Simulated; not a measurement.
# How the atoms sit in AlInAs₂

AlInAs₂, tetragonal, space group P4̄m2 (No. 115), with a = 4.202 Å and c = 5.958 Å. Cell and atoms were relaxed with PBE.

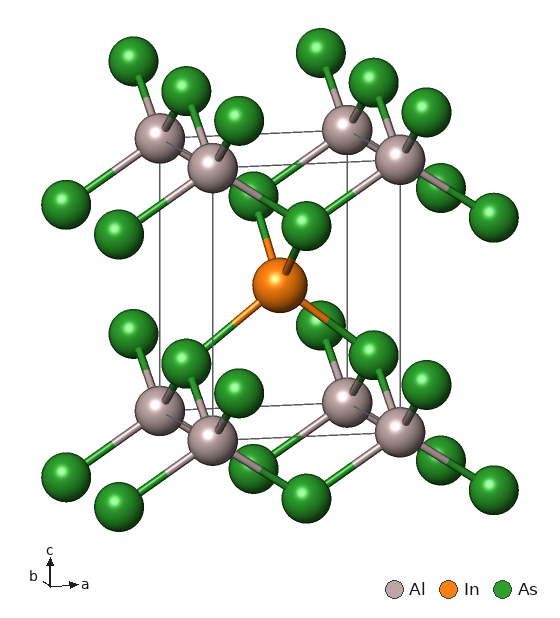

Thin lines mark the conventional cell. Atoms beyond the cell are drawn where they complete the neighbours of those inside.

**By how many As atoms is Al surrounded, and in which shape?** Four As, at the corners of a tetrahedron, 2.50 Å away.

**How many As atoms surround each In, and how are they arranged?** Four As, at the corners of a tetrahedron, 2.65 Å away.

The structure was constructed for the calculation and doesn't come from an experiment.

Measured cost: 8.3 s on 4 threads of Arm Neoverse V2, shared host (cell relaxation, PBE, AlInAs2, 4 atoms, k-mesh 8×8×6, cutoff 420 eV).
